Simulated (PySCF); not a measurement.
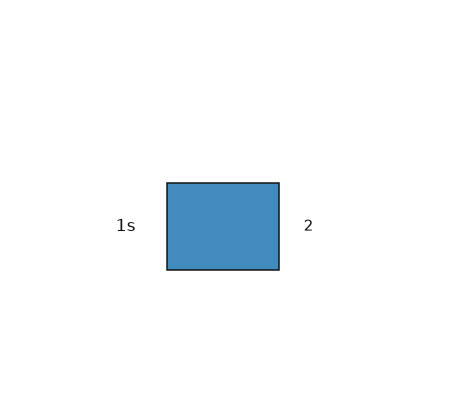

**Figure 1.** The outer shells of the nominal configuration: a box for each of the 2l + 1 orbitals, shaded by the share of the shell that is filled, with the electron count at the right.

**Ne⁸⁺: atomic calculation**

System: Ne⁸⁺, configuration 1s2, multiplicity 1.
Method: unrestricted HF, even-tempered 17s7p4d3f3g, spin-free X2C-1e, Gaussian nucleus (PySCF).

Input file:
```python
from pyscf import gto, scf, dft, mp, cc
mol = gto.M(atom="Ne 0 0 0", charge=8, spin=0, symmetry="D2h",
            basis=gto.etbs([(0, 17, 3.6, 2.2), (1, 7, 5.6, 2.4), (2, 4, 17, 2.4), (3, 3, 25, 2.4), (4, 3, 38, 2.4)]),
            nucmod="G")
mf = scf.UHF(mol).sfx2c1e()
mf.irrep_nelec = {'Ag': (1, 1)}
mf.kernel()
```

The script is an equivalent of what the driver set up; the driver started from orbitals of its own, so the log can be shorter than this script's would be, and it computed the properties (radii, ⟨L²⟩, response) afterwards. It held the occupations shell by shell, which the script's counts by irreducible representation don't always enforce.

The program's output (extracts):
```
damping factor = 0
level_shift factor = 0
DIIS = <class 'pyscf.scf.diis.CDIIS'>
diis_start_cycle = 1
diis_space = 10
diis_damp = 0
SCF conv_tol = 1e-09
SCF conv_tol_grad = None
number electrons alpha = 1  beta = 1
cycle= 1 E= -93.9767077684605  delta_E= -1.53e-12  |g|= 3.53e-07  |ddm|= 3.24e-07
converged SCF energy = -93.9767077684605  <S^2> = -4.4408921e-16  2S+1 = 1
```

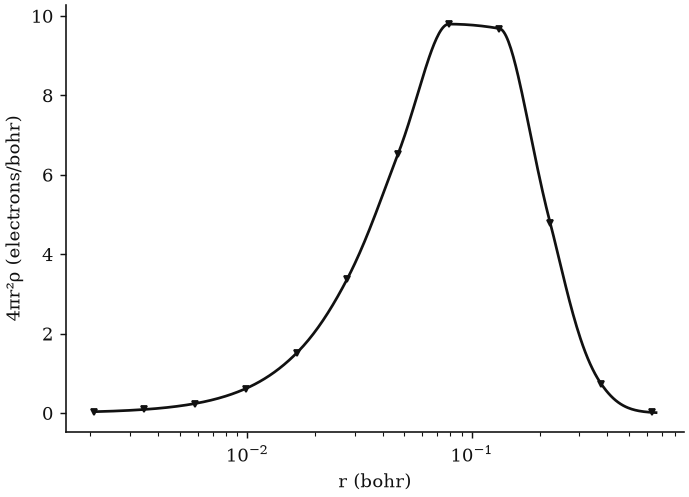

**Figure 2.** Spherically averaged radial density 4πr²ρ of the mean field; markers are the stored points, which are sparse, and the line is a monotone interpolation between them. The largest stored value is 9.79 electrons/bohr at r = 0.079 bohr. Root-mean-square radii of the shells: 1s 0.180 bohr.

Key numbers:

| quantity | value |
| --- | --- |
| outcome | converged |
| total energy | −93.976708 hartree |
| static polarisability | 0.00104 bohr³ |
| C₆ of the like pair | 3.19×10⁻⁵ hartree bohr⁶ |
| SCF iterations | 1 |
| hardware | 1 CPU thread, shared host |
| CPU time | 2.9 s (integrals apart) |
